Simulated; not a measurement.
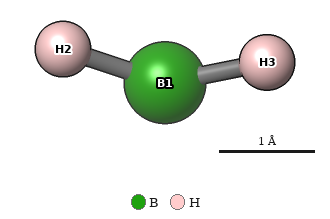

Figure 1. The structure as given in the input (ball-and-stick view, seen at an oblique angle; atoms are numbered from 1 in the order of the input). Bond lengths as drawn: B–H 1.19 Å.

# Run report: BH₂ (charge +1), geometry relaxation

BH₂, charge +1, computed with PBE0/def2-SVP, RKS.

The geometry comes from this level: PBE0-D4/def2-TZVP. Figures and captions count atoms from 1; the log counts them from 0 in places.

**The input**
```yaml
crystal:
  periodic: [false, false, false]
  atoms:
    - {symbol: B, position_ang: [0.265070, -0.167660, 0.129730]}
    - {symbol: H, position_ang: [0.292070, 1.014920, 0.270850]}
    - {symbol: H, position_ang: [-0.557150, -0.847260, -0.400590]}
basis:
  gaussian: {orbitals: def2-SVP}
total_charge: 1
hamiltonian: {xc: pbe0}
relax: {}
```

Machine: 1 thread of AMD EPYC (Zen 3), 64 GiB of memory available, shared host.

Command:
```bash
dft run job.yaml --threads 1 --pin off --max-ram 2610MiB --events-out events.jsonl --progress --plain --runs-dir runs
```

**What the program printed**
```
The last accepted step is kept in runs//last_step.txt (removed where the run ends without a failure and the disk answers)
Functional definition: PBE0
  name "PBE0"
  parameter a = 0.25
  parameter kappa = 0.804
  parameter beta = 0.06672455060314922
  exchange = (1 - a)*pbe_x(kappa = kappa, mu = beta*pi^2/3) + a*exact_x
  correlation = pbe_c(beta = beta)
271 factors; integrals over basis functions are off by at most 4.2e-4 eV
mean field evaluation 1: about -694.1878 eV, gradient 9.9e0 eV
mean field evaluation 2: about -694.5489 eV, gradient 3.0e0 eV
mean field evaluation 4: about -694.5840 eV, gradient 3.4e-1 eV
mean field evaluation 8: about -694.5821 eV, gradient 1.9e-3 eV
mean field -694.58206202 eV, -25.5254199748 hartree, gradient 3.1e-5 eV, S^2 0.000000; 0 other end points of the search recorded, 0 dependent functions left out
the calculation of the forces begins
reference -694.58208053 eV, -25.5254206548 hartree; 3, 3 occupied and 21, 21 virtual orbitals, 271 factors
relax step   1: F+E_penalty+E_count = -694.58206202 eV  Δ(F+E_penalty+E_count) = +0.000e0 eV  max|allowed force component| = 2.139e0 eV/Å  Δτ_max = 0.0000 Å  (19 SCF iters, accepted)
these checks for a lower state are left out or cut short: starts, cluster_reference, orbital_swaps, neighbouring_geometries, increment
271 factors; integrals over basis functions are off by at most 3.7e-4 eV
mean field evaluation 16: about -695.2583 eV, gradient 6.1e-5 eV
mean field -695.25825065 eV, -25.5502694485 hartree, gradient 7.4e-5 eV, S^2 0.000000; 0 other end points of the search recorded, 0 dependent functions left out
the calculation of the forces begins
reference -695.25826915 eV, -25.5502701283 hartree; 3, 3 occupied and 21, 21 virtual orbitals, 271 factors
relax step   2: F+E_penalty+E_count = -695.25825065 eV  Δ(F+E_penalty+E_count) = -6.762e-1 eV  max|allowed force component| = 1.179e0 eV/Å  Δτ_max = 0.1952 Å  (18 SCF iters, accepted)
these checks for a lower state are left out or cut short: starts, cluster_reference, orbital_swaps, neighbouring_geometries, increment
271 factors; integrals over basis functions are off by at most 3.1e-4 eV
mean field -695.40186292 eV, -25.5555471019 hartree, gradient 8.8e-6 eV, S^2 0.000000; 0 other end points of the search recorded, 0 dependent functions left out
the calculation of the forces begins
reference -695.40188145 eV, -25.5555477829 hartree; 3, 3 occupied and 21, 21 virtual orbitals, 271 factors
relax step   3: F+E_penalty+E_count = -695.40186292 eV  Δ(F+E_penalty+E_count) = -1.436e-1 eV  max|allowed force component| = 7.511e-1 eV/Å  Δτ_max = 0.1545 Å  (20 SCF iters, accepted)
these checks for a lower state are left out or cut short: starts, cluster_reference, orbital_swaps, neighbouring_geometries, increment
271 factors; integrals over basis functions are off by at most 2.6e-4 eV
mean field evaluation 32: about -695.4321 eV, gradient 6.0e-5 eV
mean field -695.43213387 eV, -25.5566595390 hartree, gradient 6.0e-5 eV, S^2 0.000000; 0 other end points of the search recorded, 0 dependent functions left out
the calculation of the forces begins
reference -695.43215231 eV, -25.5566602165 hartree; 3, 3 occupied and 21, 21 virtual orbitals, 271 factors
relax step   4: F+E_penalty+E_count = -695.43213387 eV  Δ(F+E_penalty+E_count) = -3.027e-2 eV  max|allowed force component| = 1.162e-1 eV/Å  Δτ_max = 0.0402 Å  (17 SCF iters, accepted)
these checks for a lower state are left out or cut short: starts, cluster_reference, orbital_swaps, neighbouring_geometries, increment
271 factors; integrals over basis functions are off by at most 2.6e-4 eV
mean field -695.43279081 eV, -25.5566836809 hartree, gradient 2.5e-5 eV, S^2 0.000000; 0 other end points of the search recorded, 0 dependent functions left out
the calculation of the forces begins
reference -695.43280925 eV, -25.5566843588 hartree; 3, 3 occupied and 21, 21 virtual orbitals, 271 factors
relax step   5: F+E_penalty+E_count = -695.43279081 eV  Δ(F+E_penalty+E_count) = -6.569e-4 eV  max|allowed force component| = 1.003e-2 eV/Å  Δτ_max = 0.0046 Å  (16 SCF iters, accepted)
these checks for a lower state are left out or cut short: starts, cluster_reference, orbital_swaps, neighbouring_geometries, increment
271 factors; integrals over basis functions are off by at most 2.6e-4 eV
mean field -695.43279582 eV, -25.5566838651 hartree, gradient 2.6e-5 eV, S^2 0.000000; 0 other end points of the search recorded, 0 dependent functions left out
the calculation of the forces begins
reference -695.43281427 eV, -25.5566845430 hartree; 3, 3 occupied and 21, 21 virtual orbitals, 271 factors
relax step   6: F+E_penalty+E_count = -695.43279582 eV  Δ(F+E_penalty+E_count) = -5.011e-6 eV  max|allowed force component| = 6.041e-5 eV/Å  Δτ_max = 0.0004 Å  (13 SCF iters, accepted)
```

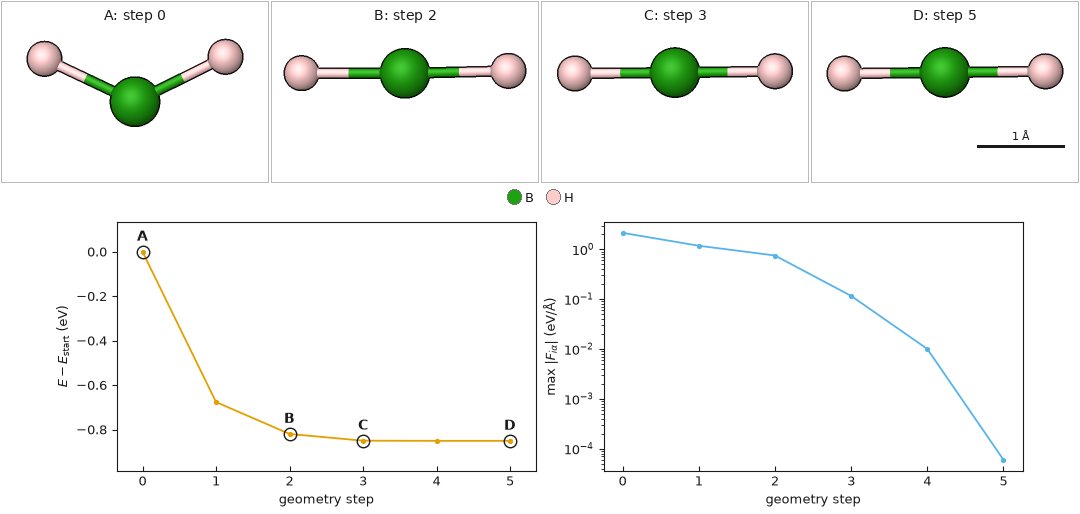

Figure 2. Frames of the relaxation (ball-and-stick view, seen at a tilt) above the curves, on which the letters mark them (the first geometry is step 0 here and step 1 in the log).

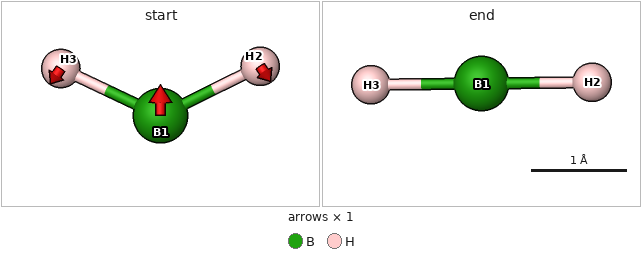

Figure 3. Before (left) and after (right) the relaxation, at one scale (ball-and-stick view, seen at a tilt). The red arrows give the displacements, at true length. The atom that moves furthest after the best rigid fit is B1 (0.34 Å). Largest moves by element: B 0.34 Å, H 0.21 Å. Distances before and after: B1–H2 1.191 → 1.195 Å. Among the angles that change: H2–B1–H3 129.4° → 180.0°. After 5 geometry steps the energy has fallen by 0.851 eV. The largest force component goes from 2.1 to under 0.0001 eV/Å. (Atoms are counted from 1 in the order of the input.)

```
271 factors; integrals over basis functions are off by at most 2.6e-4 eV
mean field -695.43279582 eV, -25.5566838651 hartree, gradient 2.6e-5 eV, S^2 0.000000; 1 other end points of the search recorded, 0 dependent functions left out
the calculation of the forces begins
reference -695.43281427 eV, -25.5566845430 hartree; 3, 3 occupied and 21, 21 virtual orbitals, 271 factors
Total energy: -695.43281427 eV, -25.5566845430 hartree
Atom 0 at    -0.000010     0.000004    -0.000007 Å, force     0.000060    -0.000038     0.000030 eV/Å
Atom 1 at     0.471299     1.033469     0.372633 Å, force    -0.000027     0.000027    -0.000012 eV/Å
Atom 2 at    -0.471299    -1.033473    -0.372637 Å, force    -0.000034     0.000012    -0.000017 eV/Å
Dipole moment:    -0.000004     0.000002    -0.000002 e Å
```

**Trajectory as extended XYZ (Å, eV, eV/Å), 6 frames, from step=1 to step=6**
```
3
Properties=species:S:1:pos:R:3:forces:R:3 step=1 energy=-694.58206
B     0.2651   -0.1677    0.1297   -2.1394   1.3532  -1.0471
H     0.2921    1.0149    0.2708    1.4643   0.1886   0.8355
H    -0.5572   -0.8473   -0.4006    0.6752  -1.5418   0.2116
3
Properties=species:S:1:pos:R:3:forces:R:3 step=2 energy=-695.25825
B     0.1126   -0.0712    0.0551   -1.1793   0.7459  -0.5772
H     0.4247    1.0904    0.3528    0.2453  -1.1282   0.0163
H    -0.5373   -1.0192   -0.4079    0.9341   0.3823   0.5609
3
Properties=species:S:1:pos:R:3:forces:R:3 step=3 energy=-695.40186
B    -0.0081    0.0051   -0.0040    0.0835  -0.0528   0.0409
H     0.4891    1.0612    0.3855   -0.3722  -0.6983  -0.2817
H    -0.4811   -1.0663   -0.3816    0.2887   0.7511   0.2409
3
Properties=species:S:1:pos:R:3:forces:R:3 step=4 energy=-695.43213
B    -0.0015    0.0009   -0.0007    0.0128  -0.0081   0.0063
H     0.4701    1.0287    0.3715    0.0447   0.1162   0.0373
H    -0.4686   -1.0297   -0.3707   -0.0576  -0.1081  -0.0436
3
Properties=species:S:1:pos:R:3:forces:R:3 step=5 energy=-695.43279
B    -0.0002    0.0001   -0.0001    0.0015  -0.0009   0.0007
H     0.4712    1.0331    0.3725    0.0036   0.0100   0.0031
H    -0.4711   -1.0332   -0.3725   -0.0051  -0.0091  -0.0038
3
Properties=species:S:1:pos:R:3:forces:R:3 step=6 energy=-695.43280
B     0.0000    0.0000    0.0000    0.0001   0.0000   0.0000
H     0.4713    1.0335    0.3726    0.0000   0.0000   0.0000
H    -0.4713   -1.0335   -0.3726    0.0000   0.0000   0.0000
```

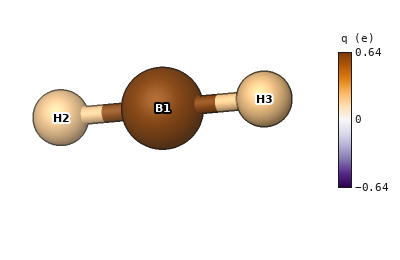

Figure 4. Mulliken charges, as the colour of each atom (ball-and-stick view, seen at a tilt; atoms are numbered from 1 in the order of the input). By element: B +0.61 and H +0.19 e.

**Results in brief**

| quantity | value |
| --- | --- |
| outcome | converged |
| total energy | −25.556685 hartree |
| basis functions | 24 |
| largest force | 0.000 eV/Å |
| SCF solution under orbital rotations | stable |
| wall time | 1.3 s |
| peak memory | 0.096 GiB |
